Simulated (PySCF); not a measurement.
C9H14BN: NMR shielding calculation

C9H14BN, SMILES [BH2-](C1CCC1)[n+]1ccccc1, computed with GIAO PBE0/pcSseg-1 NMR shielding, non-relativistic, IEF-PCM methanol (PySCF 2.14.0).

The geometry comes from this level: PBE0-D3(BJ)/def2-SVP. It belongs to a series of runs on one base structure; here: solvent methanol. Figures and captions count atoms from 1; the log counts them from 0 in places.

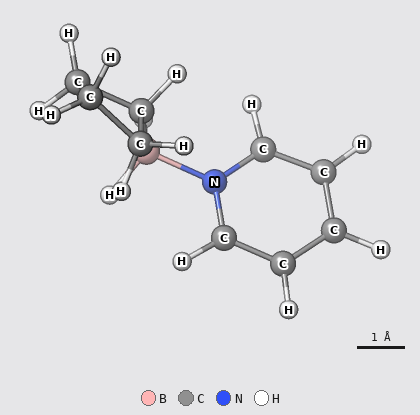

**Figure 1.** The structure (ball-and-stick view, seen at a tilt).

The input
```
{"job": {"kind": "nmr", "xc": "PBE0", "basis": "pcSseg-1", "solvent": "methanol", "pop": false}, "charge": 0, "multiplicity": 1}
B     -0.823293     0.983820    -1.735795
C     -1.850267     0.963123    -0.488554
C     -3.363228     1.077580    -0.794133
C     -3.642624     0.064392     0.330333
C     -2.164273    -0.361173     0.257107
N      0.629893     0.660977    -1.135815
C      1.060743    -0.604443    -1.049932
C      2.264084    -0.930753    -0.439571
C      3.047150     0.088659     0.094866
C      2.592090     1.402276    -0.000997
C      1.378128     1.648512    -0.624213
H     -1.057056     0.084620    -2.541834
H     -0.730899     2.087086    -2.268827
H     -1.581307     1.732236     0.261955
H     -3.598240     0.659772    -1.786674
H     -3.830706     2.072304    -0.722561
H     -4.413023    -0.705277     0.160724
H     -3.866343     0.570872     1.282991
H     -2.031735    -1.234441    -0.404944
H     -1.642962    -0.568311     1.206682
H      0.401506    -1.350380    -1.495820
H      2.577564    -1.974666    -0.392375
H      4.001073    -0.136093     0.577001
H      3.171091     2.236136     0.398727
H      0.963815     2.651704    -0.738301
```

The first line tells a small driver script what to run in PySCF; the rest is the geometry in Å.

Launched with:
```bash
OMP_NUM_THREADS=1 python <driver script> task.json out
```

Log
```
coarse grid: 20608 points
cycle   1  E = -430.2595375880  dE =  1.590e+00  |g| = 4.906e-01  |ddm| = 4.515e+00
cycle   2  E = -430.2347943887  dE =  2.474e-02  |g| = 6.008e-01  |ddm| = 1.227e+00
cycle   3  E = -430.3326595453  dE = -9.787e-02  |g| = 7.725e-02  |ddm| = 6.715e-01
cycle   4  E = -430.3339109141  dE = -1.251e-03  |g| = 3.339e-02  |ddm| = 9.587e-02
cycle   5  E = -430.3341481307  dE = -2.372e-04  |g| = 1.722e-02  |ddm| = 4.097e-02
cycle   6  E = -430.3342154233  dE = -6.729e-05  |g| = 2.306e-03  |ddm| = 1.334e-02
cycle   7  E = -430.3342165983  dE = -1.175e-06  |g| = 3.603e-04  |ddm| = 1.950e-03
final grid: 198280 points
cycle   8  E = -430.3978200169  dE = -6.590e-05  |g| = 9.173e-03  |ddm| = 5.019e-02
cycle   9  E = -430.3978117848  dE =  8.232e-06  |g| = 1.102e-02  |ddm| = 2.053e-02
cycle  10  E = -430.3978430506  dE = -3.127e-05  |g| = 1.228e-03  |ddm| = 1.080e-02
cycle  11  E = -430.3978433864  dE = -3.358e-07  |g| = 3.802e-04  |ddm| = 1.135e-03
cycle  12  E = -430.3978434130  dE = -2.660e-08  |g| = 1.462e-04  |ddm| = 3.499e-04
cycle  13  E = -430.3978434183  dE = -5.352e-09  |g| = 3.133e-05  |ddm| = 1.592e-04
cycle  14  E = -430.3978434186  dE = -2.284e-10  |g| = 7.593e-06  |ddm| = 3.412e-05
```

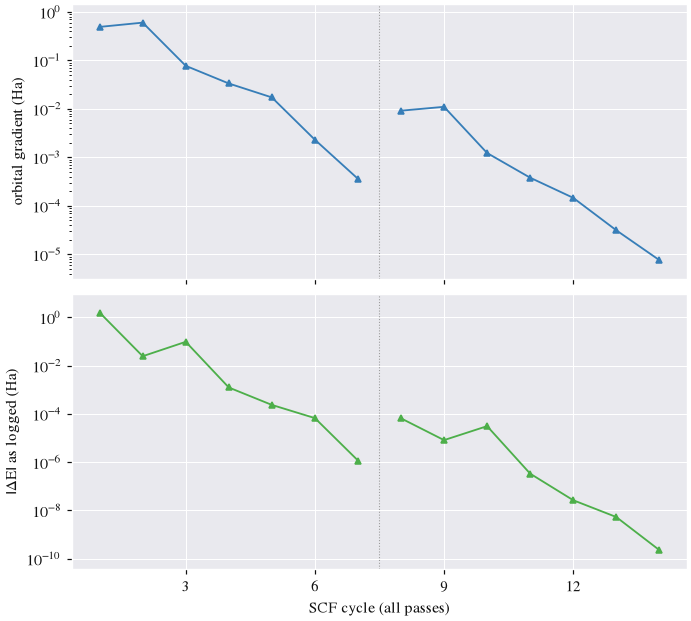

**Figure 2.** Convergence of the self-consistent field: orbital gradient and size of the energy change against the SCF cycle. The dotted line marks the change from a coarse to the final integration grid. The first 7 cycles use a coarse grid, the final grid takes over at cycle 8, and the field converges after 14 cycles in all.

```
converged SCF energy = -430.3978434186

GIAO shielding tensors (ppm)
atom      isotropic    diamagn.    paramagn.     s11        s22        s33       span
  0 B      107.265     185.537     -78.272     93.442    100.798    127.555     34.114
  1 C      148.208     245.135     -96.927    131.078    144.371    169.174     38.096
  2 C      156.533     254.750     -98.218    141.876    152.913    174.809     32.933
  3 C      161.593     254.844     -93.251    148.741    163.797    172.240     23.500
  4 C      154.794     243.879     -89.085    140.773    150.870    172.738     31.965
  5 N      -17.055     333.883    -350.938   -156.404   -148.489    253.728    410.132
  6 C       31.748     253.708    -221.960    -71.036     22.671    143.610    214.646
  7 C       52.601     257.142    -204.541    -58.019     38.195    177.627    235.646
  8 C       36.850     253.777    -216.927    -79.209      4.896    184.863    264.073
  9 C       52.146     257.358    -205.212    -58.529     37.227    177.739    236.268
 10 C       31.619     250.997    -219.378    -69.103     18.826    145.135    214.238
 11 H       28.785      31.961      -3.176     26.454     28.990     30.910      4.457
 12 H       28.485      31.232      -2.747     25.666     29.714     30.075      4.409
 13 H       29.718      34.044      -4.325     26.527     30.269     32.359      5.832
 14 H       29.639      31.464      -1.825     27.076     28.565     33.276      6.200
 15 H       29.544      30.032      -0.488     26.128     26.439     36.065      9.937
 16 H       29.503      29.362       0.141     25.488     26.143     36.879     11.391
 17 H       29.329      30.822      -1.493     26.620     26.733     34.633      8.013
 18 H       29.583      32.822      -3.239     25.922     29.870     32.958      7.036
 19 H       29.950      32.887      -2.937     25.729     29.306     34.814      9.085
 20 H       22.418      33.008     -10.590     17.943     21.433     27.878      9.935
 21 H       23.422      30.372      -6.950     20.102     23.741     26.424      6.321
 22 H       22.923      28.494      -5.572     19.828     23.194     25.746      5.918
 23 H       23.379      28.823      -5.443     20.104     23.865     26.168      6.064
 24 H       22.502      30.872      -8.370     17.775     21.504     28.227     10.452
```

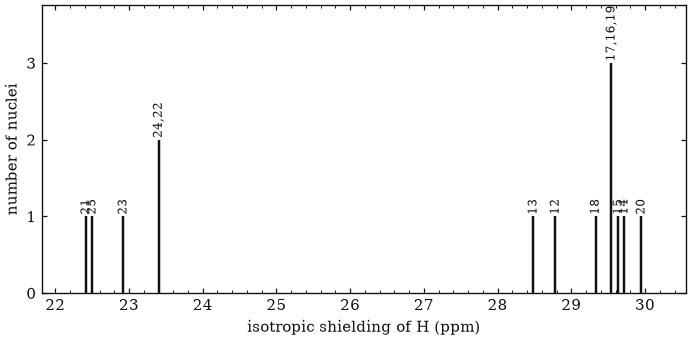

**Figure 3.** Isotropic shieldings of the hydrogen nuclei in this fixed geometry, labelled by atom number; shielding grows to the right, so chemical shift grows to the left. The least shielded is H21 (22.4 ppm), the most shielded H20 (29.9 ppm).

Summary

| quantity | value |
| --- | --- |
| outcome | converged |
| total energy | −430.397843 hartree |
| HOMO | −6.99 eV |
| LUMO | −1.63 eV |
| dipole moment | 8.40 D |
| isotropic shielding, B | 107.3 ppm |
| isotropic shielding, C | 31.6 to 161.6 ppm |
| isotropic shielding, N | −17.1 ppm |
| isotropic shielding, H | 22.4 to 29.9 ppm |
| hardware | 1 CPU thread, shared host |
| wall time | 53 s |
| peak memory | 1.4 GiB |

Hardware: one thread of Arm Neoverse V2. The machine was shared with other jobs.
